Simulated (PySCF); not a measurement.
C4H12N2Si2 (SMILES C[SiH2]N[SiH2]CCC#N)

```xyz
20

C     3.3112    0.7805    0.0632
Si    2.7056   -0.8120   -0.7521
N     0.9813   -0.8900   -0.5375
Si   -0.1370    0.3105   -0.0069
C    -1.8748   -0.4421   -0.1729
C    -2.9468    0.5302    0.3221
C    -4.2597   -0.0425    0.1782
N    -5.2865   -0.5292    0.0476
H     2.8220    1.6494   -0.3654
H     3.1048    0.7805    1.1289
H     4.3816    0.9039   -0.0675
H     3.0137   -0.8124   -2.1894
H     3.2835   -2.0008   -0.1123
H     0.5754   -1.7685   -0.8173
H    -0.0560    1.5193   -0.8387
H     0.1055    0.6692    1.3979
H    -2.0835   -0.6969   -1.2133
H    -1.9494   -1.3698    0.3967
H    -2.7860    0.7706    1.3763
H    -2.9101    1.4608   -0.2504
```

Geometry: GFN2-xTB.

Level of theory: PySCF, PBE0/pcSseg-1, SCF density, gas phase, non-relativistic.

What will maps of the electron density and electron localisation function show?

C–N (1.14 Å): ρ is about 3.6 e/Å³ halfway; the ELF peaks at about 0.85 between the atoms (a short, multiple covalent bond).
C–C (1.44 Å): ρ at the midpoint is about 1.8 e/Å³; the ELF peaks at about 0.95 between the atoms; localised, covalent bonding.
Si–N (1.72 Å): the density is about 1.1 e/Å³ at the midpoint; the ELF peaks at about 0.90 between the atoms; a polar covalent bond.
C–Si (1.89 Å): the density is about 0.94 e/Å³ at the midpoint; the ELF peaks at about 0.95 between the atoms, as expected for a shared electron pair.

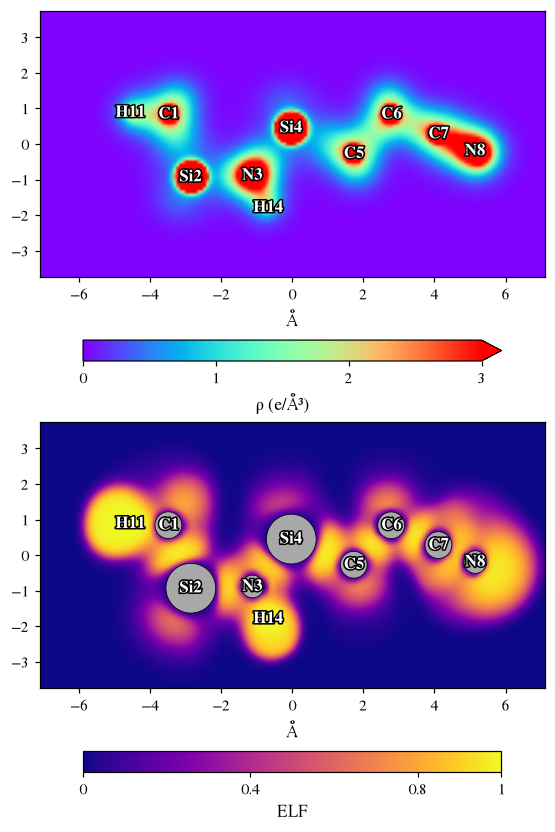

Computed electron density and electron localisation function on the plane of atoms C5, C6 and C7, in this order. Grey discs cover the atomic cores in the ELF map. 

Time and hardware: a run of the PBE0/pcSseg-1 NMR shielding calculation behind this (20 atoms in its input) took 62 s (wall time) on one thread of Intel Xeon, with a peak memory of 0.99 GiB. The host was shared with other jobs.
